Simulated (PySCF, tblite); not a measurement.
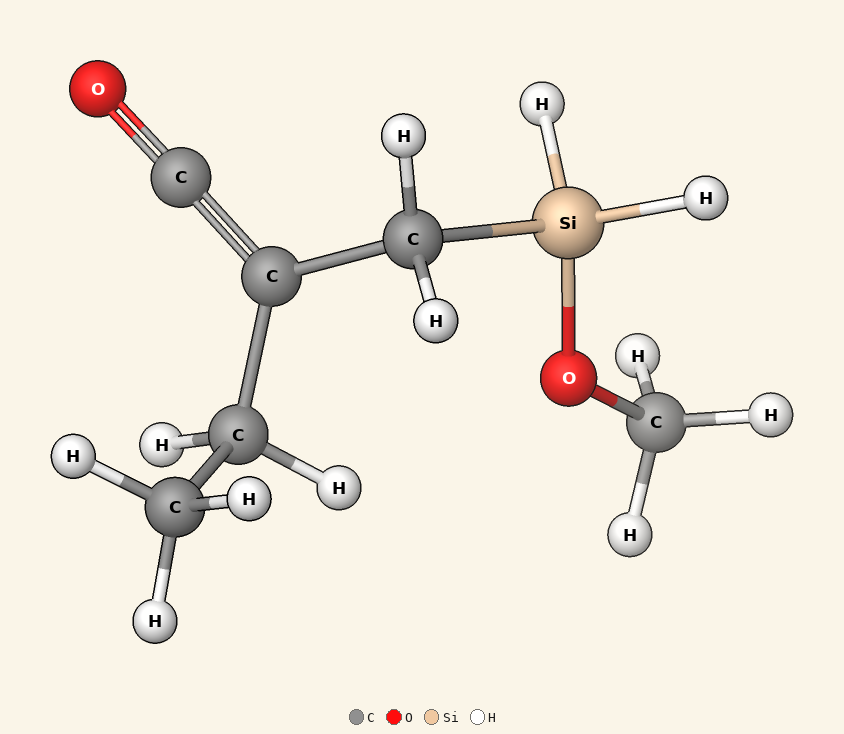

The picture shows a molecular structure as a ball-and-stick model. Double and triple bonds are drawn as two and three sticks.

Computed geometry: GFN2-xTB optimisation. A GFN2-xTB frequency run at this geometry shows a minimum.

**Which formula does it have?**

C₆H₁₂O₂Si, 21 atoms: 6 carbon, 12 hydrogen, 2 oxygen and 1 silicon.

**Give a SMILES string for it.**

CCC(=C=O)C[SiH2]OC

**Name some functional groups or characteristic bonds that it holds.**

Among them: Si–H bond, Si–O bond.

**Describe its rings.**

It has no ring.

The parts below concern this one geometry. Atoms keep their numbers from picture to picture.

**Shape**

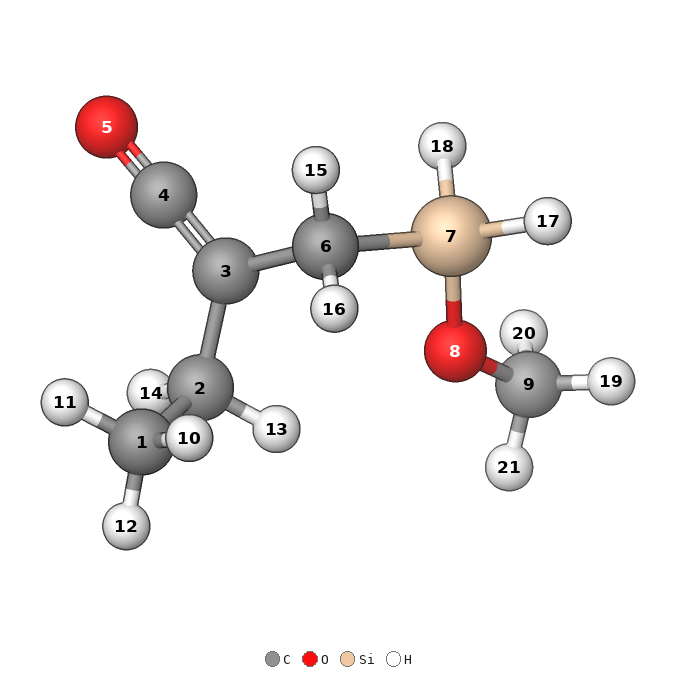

A GFN2-xTB frequency run at this geometry shows a minimum.

List the bonds and their lengths. Leave out bonds to hydrogen.

```json
{"bond": "C1–C2", "length (Å)": "1.528", "order": "single"}
{"bond": "C2–C3", "length (Å)": "1.514", "order": "single"}
{"bond": "C3–C4", "length (Å)": "1.294", "order": "double"}
{"bond": "C3–C6", "length (Å)": "1.509", "order": "single"}
{"bond": "C4–O5", "length (Å)": "1.172", "order": "double"}
{"bond": "C6–Si7", "length (Å)": "1.903", "order": "single"}
{"bond": "Si7–O8", "length (Å)": "1.622", "order": "single"}
{"bond": "O8–C9", "length (Å)": "1.396", "order": "single"}
```

**Electronic properties**

A GFN2-xTB frequency run at this geometry shows a minimum. Level of theory: PBE0/pcSseg-1, gas phase (PySCF 2.14.0).

**What is the dipole moment?**

2.69 D.

**What is the HOMO energy (Kohn–Sham orbital)?**

−6.00 eV.

**Estimate the LUMO energy (Kohn–Sham orbital).**

−0.68 eV.

**NMR shielding**

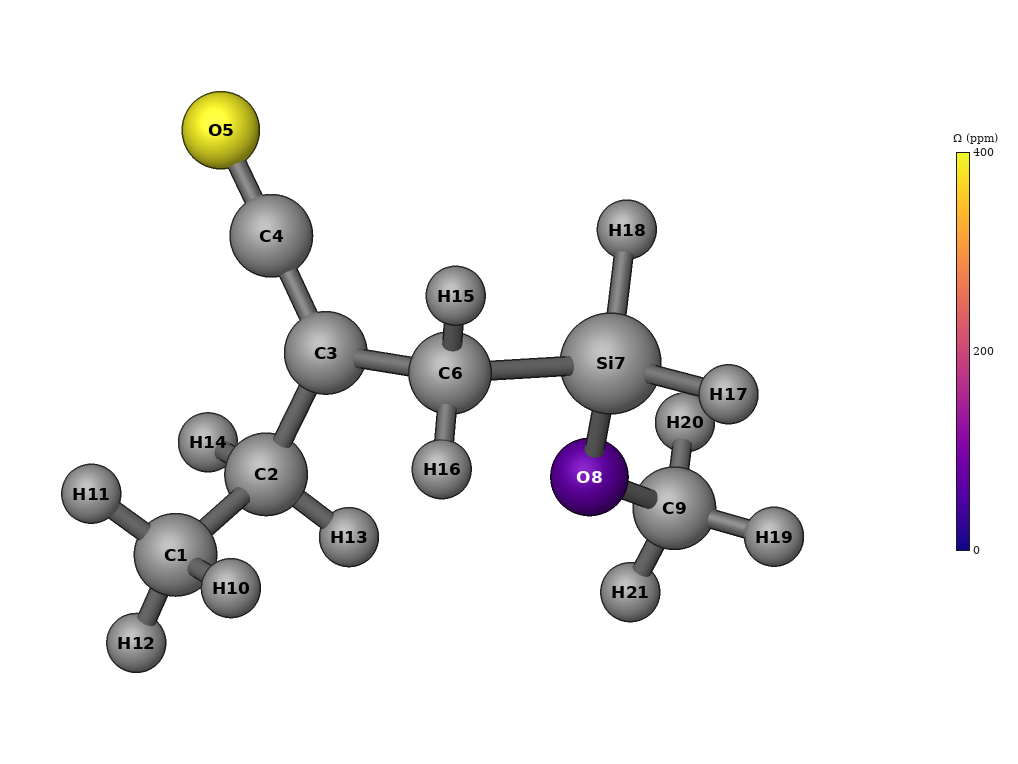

The O atoms are coloured by the span of their shielding tensor. A GFN2-xTB frequency run at this geometry shows a minimum. Level of theory: GIAO PBE0/pcSseg-1 NMR shielding, non-relativistic, gas phase (PySCF 2.14.0). Principal shieldings σ11 ≤ σ22 ≤ σ33, span Ω = σ33 − σ11, skew κ = 3(σiso − σ22)/Ω.

**Which O atom has the most anisotropic shielding?**

O5, with a span of 390 ppm.

Give the shielding tensors of the O atoms.

```json
{"atom": "O5", "σ11": "−211.8", "σ22": "−166.0", "σ33": "178.1", "σiso": "−66.6", "Ω": "390.0", "κ": "0.77"}
{"atom": "O8", "σ11": "296.3", "σ22": "359.5", "σ33": "368.3", "σiso": "341.4", "Ω": "71.9", "κ": "−0.76"}
```

Shieldings and span in ppm.

**Quadrupole coupling**

A GFN2-xTB frequency run at this geometry shows a minimum. Electric field gradients from the ground-state density, PBE0/pcSseg-1 (PySCF 2.14.0), non-relativistic apart from any core potentials.

Give the largest field-gradient component, the quadrupole coupling constant and the asymmetry for 17O at O5 (Q = −25.6 mb), 17O at O8 (Q = −25.6 mb).

| atom | V_zz (a.u.) | e²qQ/h (MHz) | η |
| --- | --- | --- | --- |
| O5 | −1.272 | 7.65 | 0.32 |
| O8 | 1.738 | −10.45 | 0.40 |

The geometry is semi-empirical. Around Si such bond lengths and angles can be off by a tenth of an ångström or more and by several degrees, and values that hang on the shape move with them.

Wall time with 21 atoms in the input: PBE0/pcSseg-1 NMR shielding in PySCF, 86 s, on one thread of Arm Neoverse N1. The hosts were shared with other jobs.
